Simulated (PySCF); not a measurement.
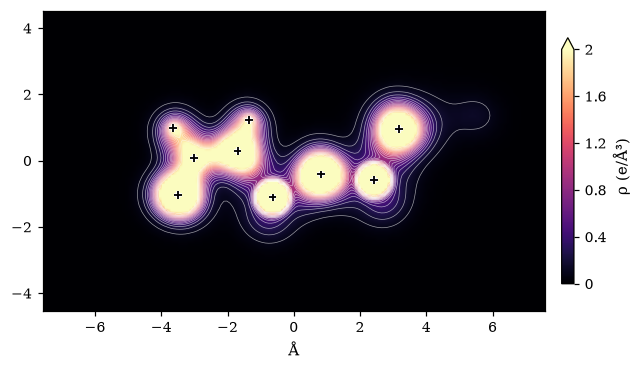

The total electron density on a plane through atoms (crosses mark nuclei in the plane).

Level of theory: PBE0/pcSseg-1, SCF density, gas phase, non-relativistic in PySCF 2.14.0.

Candidates:
A. C3H10N2O2Si3
B. C3H9B3ClN3 (SMILES CN1BNB(/C=C\Cl)NB1)
C. C7H6FNSi (SMILES N#C[SiH2]/C=C1C=CC/1=C\F)

Which candidate gave the map?

Candidate A: C3H10N2O2Si3 on the plane of atoms N3, C2 and H11, which holds O, C, N, Si and H. C–O (1.21 Å): ρ is about 3.3 e/Å³ halfway. C–N (1.34 Å): ρ at the midpoint is about 2.4 e/Å³.

Cost: 3 timed runs behind this (PBE0/pcSseg-1 NMR shielding; inputs of 16 to 20 atoms) took 86 s to 2.2 min of wall time each, on one thread of Arm Neoverse N1. The hosts were shared with other jobs.
